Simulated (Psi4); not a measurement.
# Run report: GeH4O2, single-point calculation

GeH4O2, SMILES [OH][GeH2][OH], computed with SCAN/cc-pVTZ, RKS (Psi4 1.11).

The geometry comes from this level: PBE0-D4/def2-TZVP.

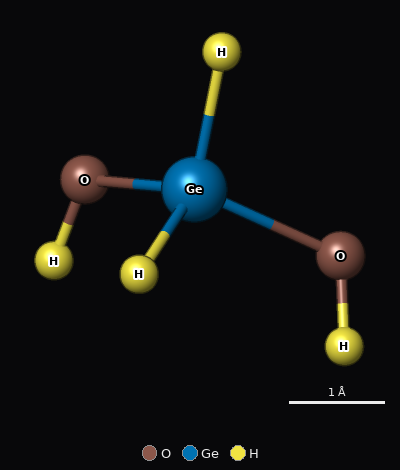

The structure (ball-and-stick view, seen at a tilt). Sticks mark near contacts. Bond lengths as drawn: Ge–H 1.52 to 1.54 Å, Ge–O 1.77 to 1.78 Å and H–O 0.96 Å.

The input (run.py):
```python
import psi4

psi4.set_memory('1600 MB')
psi4.set_num_threads(1)
psi4.set_output_file('psi4.out', False)

geom = psi4.geometry("""
0 1
O     -2.81814857    -0.78612607    -0.32862337
Ge     0.04440856     0.71242675     0.57693339
O      2.54621698    -1.50970220     0.75702429
H     -3.08951324    -0.79122833    -2.12046168
H      0.68672647     2.75994501    -1.39669658
H     -0.32597776     1.63102262     3.28302120
H      3.07193879    -2.14521710    -0.85755772
units au
symmetry c1
""")

psi4.set_options({
    'basis': 'cc-pVTZ',
    'puream': True,
    'scf_type': 'direct',
    'dft_radial_points': 99,
    'dft_spherical_points': 590,
    'ints_tolerance': 1e-06,
    'maxiter': 60,
})

energy_value = psi4.energy("scan")
print(f'scan energy: {energy_value:.10f} Eh')
```

Launch command:
```bash
python run.py
```

What the program printed:
```
Psi4 1.11 release

   => Loading Basis Set <=

    Name: CC-PVTZ
    Role: ORBITAL
    Keyword: BASIS

         ---------------------------------------------------------
                                   SCF
                              RKS Reference
                        1 Threads,   1525 MiB Core
         ---------------------------------------------------------

  ==> Geometry <==

    Molecular point group: c1
    Full point group: C1

    Geometry (in Bohr), charge = 0, multiplicity = 1:

       Center              X                  Y                   Z               Mass
    ------------   -----------------  -----------------  -----------------  -----------------
         O           -2.811591222645    -0.944461397012    -0.768850574193    15.994914619570
         GE           0.050965907355     0.554091422988     0.136706185807    73.921177761000
         O            2.552774327355    -1.668037527012     0.316797085807    15.994914619570
         H           -3.082955892645    -0.949563657012    -2.560688884193     1.007825032230
         H            0.693283817355     2.601609682988    -1.836923784193     1.007825032230
         H           -0.319420412645     1.472687292988     2.842793995807     1.007825032230
         H            3.078496137355    -2.303552427012    -1.297784924193     1.007825032230

  Running in c1 symmetry.

  Rotational constants: A =      0.52319  B =      0.21391  C =      0.16596 [cm^-1]
  Rotational constants: A =  15684.97753  B =   6412.89928  C =   4975.47638 [MHz]
  Nuclear repulsion =  219.679499598505060

  Charge       = 0
  Multiplicity = 1
  Electrons    = 52
  Nalpha       = 26
  Nbeta        = 26

  ==> Algorithm <==

  SCF Algorithm Type is DIRECT.
  DIIS enabled.
  MOM disabled.
  Fractional occupation disabled.
  Guess Type is SAD.
  Energy threshold   = 1.00e-06
  Density threshold  = 1.00e-06
  Integral threshold = 1.00e-06

  ==> Primary Basis <==

  Basis Set: CC-PVTZ
    Blend: CC-PVTZ
    Number of shells: 59
    Number of basis functions: 159
    Number of Cartesian functions: 179
    Spherical Harmonics?: true
    Max angular momentum: 3

  ==> DFT Potential <==

   => LibXC <=

    Version 7.1.2

   => Composite Functional: SCAN <=

    Deriv               =              1
    GGA                 =           TRUE
    Meta                =           TRUE

    Exchange Hybrid     =          FALSE
    MP2 Hybrid          =          FALSE

   => Exchange Functionals <=

    1.0000   XC_MGGA_X_SCAN

   => Correlation Functionals <=

    1.0000   XC_MGGA_C_SCAN

   => LibXC Density Thresholds  <==

    XC_MGGA_C_SCAN:  1.00E-15
    XC_MGGA_X_SCAN:  1.00E-15

   => Molecular Quadrature <=

    Radial Scheme          =       TREUTLER
    Pruning Scheme         =           NONE
    Nuclear Scheme         =       TREUTLER

    Blocking Scheme        =         OCTREE
    BS radius alpha        =              1
    Pruning alpha          =              1
    Radial Points          =             99
    Spherical Points       =            590
    Total Points           =         391299
    Total Blocks           =           2820
    Max Points             =            256
    Max Functions          =            159
    Weights Tolerance      =       1.00E-15

   => Loading Basis Set <=

    Name: (CC-PVTZ AUX)
    Role: JKFIT
    Keyword: DF_BASIS_SCF

  Starting with a DF guess...

  ==> Integral Setup <==

  DFHelper Memory: AOs need 0.090 GiB; user supplied 0.090 GiB.
  SCF_SUBTYPE=INCORE selected. In-core MEM_DF algorithm will be used.
  Using in-core AOs.

  ==> MemDFJK: Density-Fitted J/K Matrices <==

    J tasked:                   Yes
    K tasked:                    No
    wK tasked:                   No
    Memory [MiB]:                91
    Algorithm:                 Core
    Schwarz Cutoff:           1E-06
    Mask sparsity (%):       9.5803
    Fitting Condition:        1E-10

   => Auxiliary Basis Set <=

  Basis Set: (CC-PVTZ AUX)
    Blend: CC-PVTZ-JKFIT
    Number of shells: 141
    Number of basis functions: 485
    Number of Cartesian functions: 601
    Spherical Harmonics?: true
    Max angular momentum: 4

  Cached 25.0% of DFT collocation blocks in 0.845 [GiB].

  Minimum eigenvalue in the overlap matrix is 1.5869984011E-03.
  Reciprocal condition number of the overlap matrix is 2.9857693688E-04.
    Using symmetric orthogonalization.

  ==> Pre-Iterations <==

  SCF Guess: Superposition of Atomic Densities via on-the-fly atomic UHF (no occupation information).

   -------------------------
    Irrep   Nso     Nmo
   -------------------------
     A        159     159
   -------------------------
    Total     159     159
   -------------------------

  ==> Iterations <==

                           Total Energy        Delta E     RMS |[F,P]|

   @DF-RKS iter SAD: -2226.72399090572526   -2.22672e+03   0.00000e+00
   @DF-RKS iter   1: -2228.76939931146899   -2.04541e+00   1.43070e-02 DIIS/ADIIS
   @DF-RKS iter   2: -2226.15820561607461    2.61119e+00   2.91952e-02 DIIS/ADIIS
   @DF-RKS iter   3: -2230.08033912657220   -3.92213e+00   1.97452e-03 DIIS/ADIIS
   @DF-RKS iter   4: -2230.10340304903502   -2.30639e-02   4.61191e-04 DIIS/ADIIS
   @DF-RKS iter   5: -2230.10466391502086   -1.26087e-03   2.42335e-04 DIIS/ADIIS
   @DF-RKS iter   6: -2230.10519047148000   -5.26556e-04   3.66022e-05 DIIS
   @DF-RKS iter   7: -2230.10520728948086   -1.68180e-05   7.63704e-06 DIIS
   @DF-RKS iter   8: -2230.10520757533141   -2.85851e-07   5.57284e-06 DIIS
   @DF-RKS iter   9: -2230.10520785654035   -2.81209e-07   6.33496e-07 DIIS

  DF guess converged.

  ==> DirectJK: Integral-Direct J/K Matrices <==

    J tasked:                  Yes
    K tasked:                   No
    wK tasked:                  No
    Integrals threads:           1
    Screening Type:           CSAM
    Screening Cutoff:        1E-06
    Incremental Fock:           No

   @RKS iter  10: -2230.10517251622468   -2.23011e+03   5.04060e-06 DIIS
   @RKS iter  11: -2230.10517255125751   -3.50328e-08   9.79058e-08 DIIS
  Energy and wave function converged.

  ==> Post-Iterations <==

   Electrons on quadrature grid:
      Ntotal   =   51.9999991298 ; deviation = -8.702e-07

    Orbital Energies [Eh]
    ---------------------

    Doubly Occupied:

       1A   -398.277067     2A    -49.643335     3A    -44.123283
       4A    -44.123109     5A    -44.122682     6A    -18.946031
       7A    -18.945000     8A     -6.185304     9A     -4.333181
      10A     -4.332769    11A     -4.331015    12A     -1.152307
      13A     -1.148439    14A     -1.144184    15A     -1.142638
      16A     -1.142337    17A     -0.957712    18A     -0.939109
      19A     -0.542639    20A     -0.455505    21A     -0.420558
      22A     -0.351807    23A     -0.317592    24A     -0.314015
      25A     -0.276705    26A     -0.271289

    Virtual:

      27A     -0.002800    28A      0.011533    29A      0.032385
      30A      0.087622    31A      0.093398    32A      0.101362
      33A      0.162840    34A      0.203393    35A      0.240492
      36A      0.245364    37A      0.251731    38A      0.301691
      39A      0.342756    40A      0.361985    41A      0.390987
      42A      0.427647    43A      0.453844    44A      0.487258
      45A      0.500634    46A      0.611971    47A      0.627566
      48A      0.645225    49A      0.674997    50A      0.698212
      51A      0.718064    52A      0.751953    53A      0.761954
      54A      0.785202    55A      0.834450    56A      0.841760
      57A      0.925965    58A      0.974208    59A      1.057037
      60A      1.062111    61A      1.070754    62A      1.081847
      63A      1.117641    64A      1.133611    65A      1.176118
      66A      1.203288    67A      1.232750    68A      1.270065
      69A      1.286781    70A      1.308095    71A      1.341140
      72A      1.363258    73A      1.387005    74A      1.431744
      75A      1.502726    76A      1.510212    77A      1.525404
      78A      1.698443    79A      1.786186    80A      1.807530
      81A      1.833082    82A      1.868157    83A      1.936415
      84A      2.001623    85A      2.039642    86A      2.046722
      87A      2.123145    88A      2.175303    89A      2.213785
      90A      2.378507    91A      2.578184    92A      2.670667
      93A      2.726419    94A      2.862393    95A      3.229838
      96A      3.277294    97A      3.301054    98A      3.348744
      99A      3.367199   100A      3.374506   101A      3.381506
     102A      3.411628   103A      3.417433   104A      3.504460
     105A      3.530932   106A      3.550565   107A      3.591637
     108A      3.668150   109A      3.671959   110A      3.825511
     111A      3.848508   112A      3.875729   113A      3.896415
     114A      3.906387   115A      3.914115   116A      3.957727
     117A      3.992505   118A      4.031240   119A      4.119115
     120A      4.142673   121A      4.159450   122A      4.195828
     123A      4.265874   124A      4.293541   125A      4.329668
     126A      4.429602   127A      4.512125   128A      4.642408
     129A      4.680432   130A      4.799537   131A      4.868803
     132A      5.064564   133A      5.138070   134A      5.292042
     135A      5.300484   136A      5.383412   137A      5.405511
     138A      5.584315   139A      5.600378   140A      5.631922
     141A      5.642903   142A      6.493998   143A      6.522349
     144A      6.565341   145A      6.590559   146A      6.650198
     147A      6.666803   148A      6.686195   149A      6.714561
     150A      6.865477   151A      6.866578   152A      6.886489
     153A      6.893368   154A      7.171441   155A      7.221928
     156A      7.353613   157A      7.418721   158A     11.255844
     159A     11.298995

    Final Occupation by Irrep:
              A
    DOCC [    26 ]
    NA   [    26 ]
    NB   [    26 ]

  @RKS Final Energy: -2230.10517255125751

   => Energetics <=

    Nuclear Repulsion Energy =            219.6794995985050605
    One-Electron Energy =               -3542.8344431551859088
    Two-Electron Energy =                1190.9679249408807209
    DFT Exchange-Correlation Energy =     -97.9181539354573260
    Empirical Dispersion Energy =           0.0000000000000000
    VV10 Nonlocal Energy =                  0.0000000000000000
    Total Energy =                      -2230.1051725512575103

Computation Completed

Properties will be evaluated at   0.000000,   0.000000,   0.000000 [a0]

Properties computed using the SCF density matrix

 Multipole Moments:

 ------------------------------------------------------------------------------------
     Multipole            Electronic (a.u.)      Nuclear  (a.u.)        Total (a.u.)
 ------------------------------------------------------------------------------------

 L = 1.  Multiply by 2.5417464519 to convert [e a0] to [Debye]
 Dipole X            :          0.1880073           -0.0702225            0.1177848
 Dipole Y            :          2.6630686           -2.3478850            0.3151836
 Dipole Z            :          1.1873922           -2.0944336           -0.9070413
 Magnitude           :                                                    0.9674389

 ------------------------------------------------------------------------------------

	total time  =        104 seconds =       1.73 minutes
```

Standard output:
```
scan energy: -2230.1051725513 Eh
```

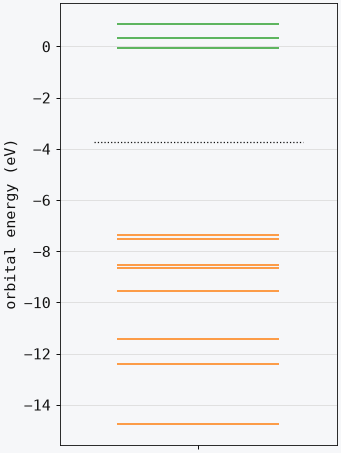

Orbital energies near the frontier; the dotted line parts filled from empty levels, and levels within 0.02 eV of each other stand side by side. Highest filled −7.38 eV, lowest empty −0.08 eV, 7.30 eV apart.

Key numbers:

- outcome: converged
- total energy: −2230.105173 hartree
- basis functions: 159
- HOMO: −7.38 eV
- LUMO: −0.08 eV
- dipole moment: 2.46 D
- hardware: 1 thread of AMD EPYC (Zen 3), 24 GiB of memory available, shared host
- wall time: 1.8 min
- peak memory: 1.6 GiB
